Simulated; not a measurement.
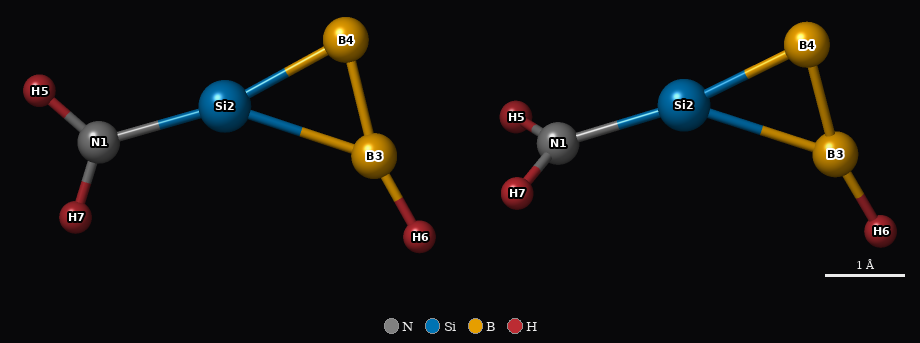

Two geometries of B$_{2}$SiNH$_{3}$, drawn at one scale. One is the start of a relaxation, the other its converged end. Style: ball-and-stick. Shown from a free direction.

These are results of an electronic-structure code, RKS PBE0-D4/def2-TZVP, not measurements. Settings: force threshold 0.005 eV/Å; at most 200 steps.

Q: Which one is relaxed?

A: The left one is the relaxed one. The energy falls by 5.26 kJ/mol in 35 accepted moves (45 points after the start). The largest force component goes from 0.75 to 0.0035 eV/Å. The line search rejected the trial steps at points 9, 11, 12, 23, 25, 26, 29, 30 and more of the run, counted from 0. The forces were under the threshold at step 31 (counted from 0), but the run went on from there. H5 moves most after the best rigid fit: 0.86 Å. Largest moves by element: H 0.86 Å, B 0.43 Å, Si 0.16 Å, N 0.02 Å. Among the contacts that change: Si2–B4 1.813 → 1.776 Å, B3–B4 1.570 → 1.534 Å, N1–Si2 1.714 → 1.686 Å, Si2–B3 2.039 → 2.015 Å. Bond angles that change, for instance: N1–Si2–B3 142.3° → 145.6°, N1–Si2–B4 170.0° → 167.2°.

Time and hardware: the PBE0-D4/def2-TZVP run behind this (7 atoms in its input) needed 2 min on 2 threads of Arm Neoverse V1. Launch command: `dft run in.yaml --threads 2 --pin off --events-out ev --progress --plain --max-ram 4352MiB`. The host was shared, so the time is rough. The program was a development build.
